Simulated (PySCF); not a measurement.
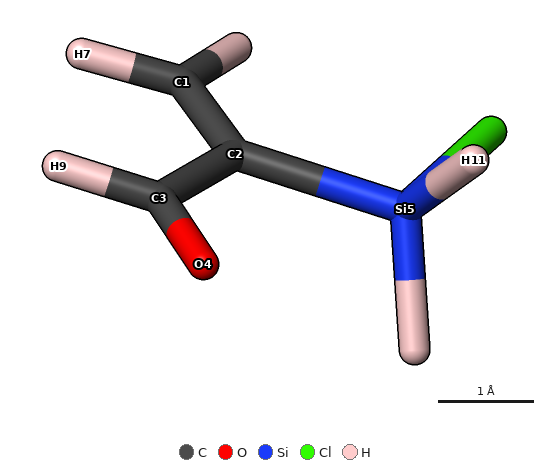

Fig. 1: The structure as given in the input (stick view, seen at a tilt; atoms are numbered from 1 in the order of the input). Bond lengths as drawn: Cl–Si 2.08 Å, C–C 1.34 to 1.47 Å, C–H 1.09 to 1.12 Å, C–O 1.21 Å, C–Si 1.88 Å and H–Si 1.49 Å.

C3H5ClOSi: core-level calculation

- system: C3H5ClOSi, SMILES C=C(C=O)[SiH2]Cl
- method: delta-SCF UKS PBE, pcX-2 on the ionised atom, pcseg-1 elsewhere, spin-free X2C (PySCF 2.14.0)

Figures and captions count atoms from 1; the log counts them from 0 in places.

Log:
```
ground state, core basis on atom 0 (C), 148 functions
  cycle   1  E = -943.42459610  |g| = 7.75e-01
  cycle   2  E = -942.48514745  |g| = 2.14e+00
  cycle   3  E = -943.51976298  |g| = 3.64e-01
  cycle   4  E = -943.54951717  |g| = 1.57e-01
  cycle   5  E = -943.55385849  |g| = 1.02e-01
  cycle   6  E = -943.55670243  |g| = 1.65e-02
  cycle   7  E = -943.55676906  |g| = 5.32e-03
  cycle   8  E = -943.55677567  |g| = 1.25e-03
  cycle   9  E = -943.55677834  |g| = 3.06e-04
  E(ground) = -943.55622016 Eh
hole in C 1s of atom 0
  cycle   1  E = -932.30005970  |g| = 1.52e+00
[... 115 cycles left out ...]
  cycle   2  E = -933.82831768  |g| = 1.95e+00
  cycle   3  E = -934.83823029  |g| = 1.53e+00
  cycle   4  E = -936.08688104  |g| = 3.96e-01
  cycle   5  E = -936.11124694  |g| = 3.44e-01
  cycle   6  E = -936.17697363  |g| = 1.31e-01
  cycle   7  E = -936.18319543  |g| = 6.87e-02
  cycle   8  E = -936.18557677  |g| = 1.51e-02
  cycle   9  E = -936.18570683  |g| = 3.92e-03
  cycle  10  E = -936.18571478  |g| = 1.10e-03
  cycle  11  E = -936.18571483  |g| = 1.68e-04
  E(ion) = -936.18513290 Eh   <S^2> = 0.7513   hole on atom = 1.001   binding energy = 205.646 eV
  2p3/2 = 204.973 eV   2p1/2 = 206.634 eV
```

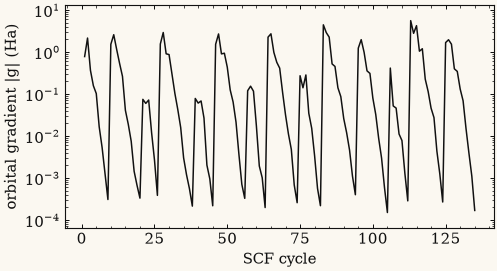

Fig. 2: Convergence of the self-consistent field: orbital gradient |g| against the SCF cycle. All cycles printed in the log are drawn one after another.

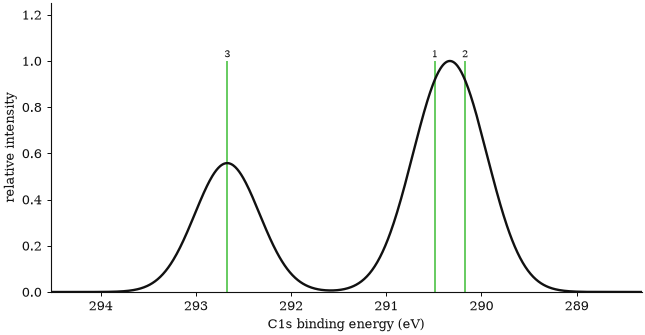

Fig. 3: C1s binding energies by ΔSCF of the atoms computed, labelled by atom number, with a Gaussian envelope of 0.8 eV full width. They run from 290.17 eV (atom 2) to 292.67 eV (atom 3).

This output came from the following input.

Input:
```
{"job": {"kind": "xps", "xc": "PBE"}, "charge": 0, "multiplicity": 1}
C     -0.606038    -0.745062     1.262159
C     -0.308448    -0.042579     0.158853
C     -1.362222     0.697306    -0.558011
O     -1.133651     1.352679    -1.547350
Si     1.403667     0.110396    -0.608369
Cl     2.679727    -1.044647     0.556112
H     -1.632976    -0.782955     1.646776
H      0.158314    -1.301539     1.813591
H     -2.398564     0.619499    -0.139404
H      1.893083     1.512546    -0.573079
H      1.423349    -0.433578    -1.990497
```

The first line tells a small driver script what to run in PySCF; the rest is the geometry in Å.

Launched with:
```bash
OMP_NUM_THREADS=1 python <driver script> task.json out
```

Key numbers:

| quantity | value |
| --- | --- |
| outcome | converged |
| hardware | 1 CPU thread, shared host |
| wall time | 25 s |
| peak memory | 0.54 GiB |

Hardware used: one thread of Intel Xeon 6975P-C. The machine was shared with other jobs.
